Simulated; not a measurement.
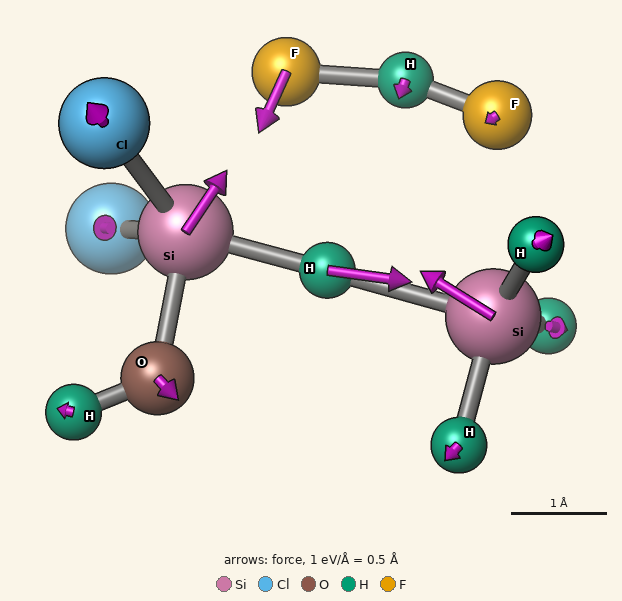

Starting geometry of Si$_{2}$H$_{6}$OCl$_{2}$F$_{2}$ with the computed forces as purple arrows. A ball-and-stick model, seen at a tilt.

The reaction that was planned forms Si1–F7, H6–F9, Si2–H8 and breaks Si1–Si2, H6–F7, H8–F9 (atoms numbered from 1 in input order).

Level of theory: RKS PBE0-D4/def2-SVP.

The input:
```yaml
crystal:
  periodic: [false, false, false]
  atoms:
    - {symbol: Si, position_ang: [-0.112700, 1.318900, -0.599100]}
    - {symbol: Si, position_ang: [0.234500, -1.515100, 1.225800]}
    - {symbol: Cl, position_ang: [-1.953400, 1.964000, -1.109100]}
    - {symbol: Cl, position_ang: [1.449700, 1.889800, -1.738600]}
    - {symbol: O, position_ang: [0.170100, 2.059000, 0.845800]}
    - {symbol: H, position_ang: [-0.311000, -1.372900, -1.521500]}
    - {symbol: F, position_ang: [-0.400400, -0.199400, -1.973500]}
    - {symbol: H, position_ang: [0.026800, 0.009700, 0.231500]}
    - {symbol: F, position_ang: [-0.184000, -2.187600, -0.872800]}
    - {symbol: H, position_ang: [1.489100, -2.098600, 0.790900]}
    - {symbol: H, position_ang: [0.479700, -0.766300, 2.469400]}
    - {symbol: H, position_ang: [-1.085400, -2.110700, 1.305500]}
    - {symbol: H, position_ang: [0.196900, 3.009100, 0.945800]}
basis:
  gaussian: {orbitals: def2-SVP}
hamiltonian: {xc: pbe0, dispersion: d4}
relax: {f_tol: 0.04, max_steps: 150, escape_saddle: false, constraints: [{distance: [0, 6]}, {distance: [5, 8]}, {distance: [1, 7]}, {distance: [0, 1]}, {distance: [5, 6]}, {distance: [7, 8]}]}
```

Launched with:
```bash
dft run in.yaml --threads 4 --pin off --events-out ev --progress --plain --max-ram 66560MiB --backend cpu
```

Is this structure relaxed? If not, where do the atoms go?

Answer. It isn't relaxed: the largest force vector, on Si2, is 1.88 eV/Å. The final displacements have little in common with the starting forces (cosine between the two patterns −0.01). After 19 accepted moves (22 points after the start) the energy has fallen by 56.5 kJ/mol. The largest force component left free by the constraints goes from 0.69 to 0.032 eV/Å. The line search rejected the trial steps at points 6, 17, 19 of the run, counted from 0. The largest move after the best rigid fit is that of H11, 1.50 Å. Largest moves by element: H 1.50 Å, F 0.51 Å, O 0.35 Å, Si 0.32 Å, Cl 0.27 Å. Among the contacts that change: Si2–F9 2.243 → 1.821 Å, Si1–Cl3 2.016 → 2.068 Å, Si2–H10 1.450 → 1.497 Å, Si1–Cl4 2.016 → 2.062 Å. New bonds form: Si2–F9 (2.24 → 1.82 Å). Bond angles that change, for instance: H10–Si2–H12 129.7° → 106.1°, H11–Si2–H12 108.3° → 122.6°, Cl3–Si1–H8 119.1° → 128.5°. The run took roughly 5 core-minutes on a shared host.

Hardware used: 4 threads of AMD EPYC 7R13. The machine was shared with other jobs. The program was a development build.
